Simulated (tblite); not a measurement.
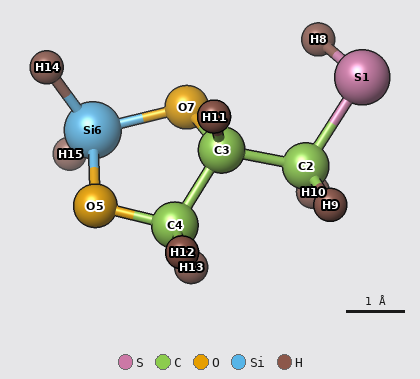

The structure as given in the input (ball-and-stick view, seen at a tilt; atoms are numbered from 1 in the order of the input).

**Geometry relaxation of C3H8O2SSi (part 1 of 2)**

C3H8O2SSi, computed with GFN2-xTB geometry optimisation, gas phase (tblite 0.8.0).

It belongs to a series of runs on one base structure; here: ring closed by a new C-C bond.

Output:
```
step      E/eV     max force
  0    -644.97849    1.571
  1    -645.07998    0.868
  2    -645.11874    0.352
  3    -645.12915    0.235
  4    -645.13508    0.188
  5    -645.13898    0.159
  6    -645.14465    0.210
  7    -645.14787    0.133
  8    -645.14996    0.127
  9    -645.15198    0.131
 10    -645.15501    0.200
 11    -645.15860    0.223
 12    -645.16191    0.152
 13    -645.16432    0.115
 14    -645.16626    0.122
 15    -645.16830    0.116
 16    -645.17049    0.140
 17    -645.17286    0.137
 18    -645.17569    0.147
 19    -645.17909    0.175
 20    -645.18256    0.151
 21    -645.18529    0.122
 22    -645.18710    0.108
 23    -645.18847    0.097
 24    -645.18976    0.092
 25    -645.19097    0.082
 26    -645.19205    0.070
 27    -645.19303    0.071
 28    -645.19399    0.077
 29    -645.19496    0.083
 30    -645.19592    0.082
 31    -645.19679    0.081
 32    -645.19751    0.056
 33    -645.19810    0.060
 34    -645.19869    0.058
 35    -645.19941    0.071
 36    -645.20019    0.087
 37    -645.20021    0.091
 38    -645.20087    0.044
 39    -645.20108    0.042
 40    -645.20154    0.052
 41    -645.20176    0.053
 42    -645.20202    0.028
 43    -645.20214    0.028
 44    -645.20231    0.043
 45    -645.20259    0.064
 46    -645.20312    0.086
 47    -645.20392    0.090
 48    -645.20492    0.106
 49    -645.20424    0.222
 50    -645.20328    0.260
 51    -645.20542    0.183
 52    -645.20817    0.092
 53    -645.20919    0.095
 54    -645.20565    0.330
 55    -645.21120    0.072
 56    -645.21220    0.081
 57    -645.21236    0.275
 58    -645.21592    0.087
 59    -645.21716    0.091
 60    -645.21957    0.135
 61    -645.22147    0.070
 62    -645.22237    0.049
 63    -645.22332    0.057
 64    -645.22362    0.052
 65    -645.22417    0.047
 66    -645.22445    0.042
 67    -645.22477    0.047
 68    -645.22506    0.039
 69    -645.22534    0.034
 70    -645.22556    0.037
 71    -645.22574    0.030
 72    -645.22591    0.029
 73    -645.22604    0.023
 74    -645.22616    0.024
 75    -645.22627    0.027
 76    -645.22639    0.031
 77    -645.22648    0.026
 78    -645.22654    0.018
 79    -645.22659    0.018
 80    -645.22664    0.016
 81    -645.22670    0.015
 82    -645.22674    0.012
 83    -645.22676    0.012
 84    -645.22678    0.013
 85    -645.22680    0.012
 86    -645.22683    0.013
 87    -645.22685    0.013
 88    -645.22686    0.009
```

Trajectory as extended XYZ (Å, eV, eV/Å), 15 of the 89 frames kept, from step=0 to step=88:
```
15
Properties=species:S:1:pos:R:3:forces:R:3 step=0 energy=-644.97849
S     3.0411   -0.0556    0.1910   -0.1940   0.2500  -0.1040
C     1.4529   -0.8712   -0.2163    0.1350  -0.1540   0.4780
C     0.2958   -0.1992    0.5037   -0.6060   0.5540  -1.0720
C    -1.0303   -0.9578    0.2606   -0.5240   0.0620   1.2510
O    -2.1040   -0.0559    0.5648    1.4080   0.3770  -0.5850
Si   -1.5659    1.4858    0.1700    0.1820  -0.1300   0.0580
O     0.0690    1.1359   -0.0321   -0.9430  -1.0370   0.7030
H     2.6408    1.1845   -0.1610    0.0780  -0.4050   0.1110
H     1.5412   -1.9289    0.0925    0.0180   0.5130  -0.0350
H     1.3281   -0.8290   -1.2887   -0.1120   0.0680  -0.2740
H     0.4758   -0.1091    1.5783    0.0720  -0.0160  -0.0620
H    -1.1076   -1.8421    0.9270   -0.0280   0.4690  -0.1960
H    -1.1386   -1.3030   -0.7603    0.1490   0.0830  -0.3170
H    -1.7514    2.4056    1.3115    0.0450  -0.4170  -0.3160
H    -2.1514    1.9481   -1.1052    0.3180  -0.2190   0.3590
15
Properties=species:S:1:pos:R:3:forces:R:3 step=6 energy=-645.14465
S     3.0287   -0.0552    0.1940   -0.0280   0.0770  -0.0140
C     1.4457   -0.8522   -0.2253    0.0380  -0.0620  -0.0010
C     0.2754   -0.2019    0.4789   -0.0030   0.1950  -0.0790
C    -1.0410   -0.9585    0.2822   -0.1200   0.0300   0.1230
O    -2.0626   -0.0353    0.5452    0.0060  -0.0490  -0.0460
Si   -1.5574    1.4860    0.1717    0.0360  -0.1060   0.0210
O     0.0318    1.0988   -0.0129    0.0490  -0.0040  -0.0030
H     2.6378    1.1667   -0.1564    0.0150   0.0010   0.0160
H     1.5436   -1.8848    0.1042   -0.0020  -0.0560  -0.0170
H     1.3187   -0.8215   -1.3051   -0.0240   0.0310  -0.0830
H     0.4840   -0.1207    1.5505    0.0590  -0.0350   0.1020
H    -1.1307   -1.8151    0.9531   -0.0540   0.0530   0.0130
H    -1.1159   -1.2928   -0.7571   -0.0070  -0.0820  -0.0180
H    -1.7527    2.3661    1.3030   -0.0370  -0.0130   0.1200
H    -2.1097    1.9284   -1.0902    0.0710   0.0210  -0.1350
15
Properties=species:S:1:pos:R:3:forces:R:3 step=13 energy=-645.16432
S     3.0146   -0.0391    0.1868   -0.0040  -0.0200  -0.0440
C     1.4375   -0.8502   -0.2454    0.0050   0.0410   0.0200
C     0.2765   -0.1953    0.4800   -0.0250  -0.0390   0.0000
C    -1.0505   -0.9522    0.3003   -0.0470  -0.0550   0.0150
O    -2.0767   -0.0275    0.5100   -0.0180  -0.0350  -0.0240
Si   -1.5573    1.4913    0.1672    0.0790  -0.0350  -0.0180
O     0.0332    1.1044   -0.0010    0.0890  -0.0280   0.0670
H     2.6313    1.1886   -0.1519   -0.0360  -0.0270   0.0030
H     1.5387   -1.8871    0.0803    0.0020   0.0660  -0.0690
H     1.3071   -0.8055   -1.3273   -0.0120   0.0080   0.0340
H     0.5193   -0.1347    1.5501   -0.0410   0.0270  -0.0020
H    -1.1689   -1.7797    0.9993    0.0530  -0.0050   0.0890
H    -1.1135   -1.3393   -0.7225    0.0060  -0.0220  -0.0310
H    -1.7782    2.3078    1.3471   -0.0520   0.0300  -0.0490
H    -2.0176    1.9264   -1.1374    0.0030   0.0950   0.0080
15
Properties=species:S:1:pos:R:3:forces:R:3 step=19 energy=-645.17909
S     3.0110   -0.0303    0.1559   -0.0020  -0.0720  -0.0040
C     1.4299   -0.8414   -0.2573   -0.0020  -0.0110  -0.0430
C     0.2750   -0.2049    0.4949    0.0700  -0.1120   0.0530
C    -1.0594   -0.9673    0.3184    0.1620   0.0330  -0.0570
O    -2.0834   -0.0303    0.4578    0.0120   0.0160  -0.0080
Si   -1.5351    1.4871    0.1521   -0.1250   0.1050  -0.0130
O     0.0566    1.1036    0.0405   -0.0880   0.0070  -0.0290
H     2.6032    1.1959   -0.1463   -0.0360   0.0390  -0.0060
H     1.5410   -1.8863    0.0276    0.0150  -0.0070   0.0350
H     1.2837   -0.7757   -1.3366   -0.0450   0.0520   0.0350
H     0.5206   -0.1457    1.5656    0.0010  -0.1010  -0.0360
H    -1.1698   -1.7527    1.0710   -0.0430   0.0460  -0.0640
H    -1.1140   -1.4038   -0.6895    0.0660  -0.0290   0.1360
H    -1.8290    2.2769    1.3369   -0.0050   0.0300  -0.0660
H    -1.9347    1.9829   -1.1552    0.0200   0.0050   0.0670
15
Properties=species:S:1:pos:R:3:forces:R:3 step=25 energy=-645.19097
S     3.0042   -0.0262    0.1156    0.0280   0.0340  -0.0050
C     1.4215   -0.8351   -0.2772   -0.0210  -0.0120  -0.0140
C     0.2829   -0.2202    0.5129   -0.0120   0.0580   0.0270
C    -1.0510   -0.9750    0.3389   -0.0340  -0.0140   0.0120
O    -2.0814   -0.0345    0.3888   -0.0100   0.0130  -0.0560
Si   -1.5317    1.4918    0.1372    0.0180  -0.0130   0.0140
O     0.0616    1.0982    0.0858    0.0050   0.0410   0.0460
H     2.5653    1.2033   -0.1363    0.0130   0.0000   0.0140
H     1.5470   -1.8852   -0.0222   -0.0100  -0.0340   0.0020
H     1.2387   -0.7276   -1.3452   -0.0100  -0.0200  -0.0570
H     0.5408   -0.1956    1.5784    0.0640   0.0020   0.0520
H    -1.1932   -1.7050    1.1366   -0.0380  -0.0400   0.0370
H    -1.0801   -1.4917   -0.6255    0.0270  -0.0030  -0.0600
H    -1.8922    2.2617    1.3164    0.0140   0.0260  -0.0350
H    -1.8370    2.0492   -1.1685   -0.0320  -0.0380   0.0220
15
Properties=species:S:1:pos:R:3:forces:R:3 step=31 energy=-645.19679
S     3.0023   -0.0239    0.0915   -0.0190   0.0130  -0.0330
C     1.4128   -0.8326   -0.2895   -0.0010   0.0150   0.0200
C     0.2880   -0.2235    0.5319   -0.0080   0.0190  -0.0220
C    -1.0494   -0.9803    0.3474   -0.0220   0.0220   0.0070
O    -2.0823   -0.0382    0.3379    0.0370  -0.0340   0.0130
Si   -1.5294    1.4934    0.1355    0.0340  -0.0480  -0.0100
O     0.0655    1.1047    0.1352    0.0280  -0.0090   0.0440
H     2.5562    1.2107   -0.1253    0.0100  -0.0260   0.0120
H     1.5413   -1.8858   -0.0409   -0.0050   0.0270  -0.0150
H     1.2163   -0.7210   -1.3567   -0.0120   0.0010   0.0270
H     0.5771   -0.2171    1.5919   -0.0320  -0.0300  -0.0050
H    -1.2225   -1.6944    1.1586    0.0150   0.0600  -0.0520
H    -1.0465   -1.5175   -0.6095   -0.0090   0.0120   0.0380
H    -1.9085    2.2798    1.2959   -0.0010  -0.0030   0.0210
H    -1.8254    2.0536   -1.1682   -0.0140  -0.0180  -0.0450
15
Properties=species:S:1:pos:R:3:forces:R:3 step=38 energy=-645.20087
S     2.9913   -0.0111    0.0135    0.0130  -0.0060  -0.0110
C     1.3890   -0.8113   -0.3203    0.0180   0.0030  -0.0030
C     0.2971   -0.2347    0.5681    0.0140  -0.0310   0.0050
C    -1.0469   -0.9827    0.3731    0.0110  -0.0110   0.0000
O    -2.0654   -0.0440    0.2174   -0.0070   0.0100  -0.0090
Si   -1.5053    1.4917    0.1129   -0.0030   0.0330   0.0030
O     0.0841    1.1156    0.2617    0.0090  -0.0210  -0.0090
H     2.5199    1.2257   -0.0972    0.0050   0.0260   0.0030
H     1.5327   -1.8710   -0.1139   -0.0110   0.0020   0.0130
H     1.1459   -0.6722   -1.3745   -0.0230   0.0350   0.0130
H     0.6169   -0.2957    1.6167   -0.0030  -0.0120   0.0090
H    -1.2744   -1.6118    1.2368    0.0030  -0.0170   0.0150
H    -1.0012   -1.6134   -0.5216   -0.0270   0.0030  -0.0180
H    -1.9741    2.2470    1.2625   -0.0030   0.0170  -0.0020
H    -1.7138    2.0759   -1.1994    0.0040  -0.0330  -0.0080
15
Properties=species:S:1:pos:R:3:forces:R:3 step=44 energy=-645.20231
S     2.9913   -0.0040   -0.0195   -0.0100  -0.0100   0.0060
C     1.3825   -0.8023   -0.3283   -0.0080   0.0080  -0.0060
C     0.3015   -0.2430    0.5834    0.0000  -0.0100   0.0100
C    -1.0463   -0.9852    0.3797    0.0010  -0.0080  -0.0010
O    -2.0546   -0.0440    0.1796   -0.0010  -0.0030   0.0270
Si   -1.4926    1.4927    0.1080   -0.0120   0.0190  -0.0060
O     0.0915    1.1140    0.3072   -0.0230   0.0080   0.0060
H     2.5149    1.2346   -0.0846    0.0000   0.0130   0.0000
H     1.5274   -1.8642   -0.1343    0.0150   0.0030  -0.0240
H     1.1139   -0.6453   -1.3739    0.0060   0.0000   0.0020
H     0.6284   -0.3295    1.6284   -0.0020   0.0050  -0.0080
H    -1.2912   -1.5896    1.2571   -0.0130  -0.0130  -0.0080
H    -0.9950   -1.6382   -0.4993   -0.0010   0.0060   0.0170
H    -1.9915    2.2493    1.2468    0.0210  -0.0060  -0.0370
H    -1.6846    2.0626   -1.2146    0.0260  -0.0140   0.0220
15
Properties=species:S:1:pos:R:3:forces:R:3 step=50 energy=-645.20328
S     2.9475    0.0485   -0.1898   -0.0240   0.2340   0.1100
C     1.3165   -0.7347   -0.3927    0.0070   0.0060   0.0160
C     0.3089   -0.2964    0.6715    0.0360   0.0860  -0.0500
C    -1.0546   -1.0093    0.4482   -0.0630   0.0250   0.0300
O    -1.9849   -0.0630    0.0045    0.1110  -0.1430   0.0170
Si   -1.4245    1.4757    0.0646    0.1940  -0.1530   0.0380
O     0.0899    1.0897    0.5917   -0.1350  -0.1650  -0.0930
H     2.4809    1.2877   -0.0132    0.0210  -0.1220  -0.0260
H     1.5345   -1.8033   -0.3265   -0.2070   0.0730  -0.0160
H     0.9412   -0.4786   -1.3874   -0.0100  -0.0590   0.0840
H     0.6996   -0.5074    1.6758    0.0380  -0.0290  -0.0870
H    -1.4252   -1.4606    1.3802    0.0910   0.0940  -0.1330
H    -0.9526   -1.7975   -0.3098   -0.0730   0.1030   0.0810
H    -2.0825    2.2436    1.1055    0.0030   0.0310  -0.0180
H    -1.3991    2.0138   -1.2869    0.0110   0.0190   0.0480
```

Run time: the GFN2-xTB geometry optimisation behind this (15 atoms in its input) took 0.58 s of wall time on one thread of Arm Neoverse V1, with a peak memory of 0.18 GiB. The host was shared with other jobs, which can slow a run.
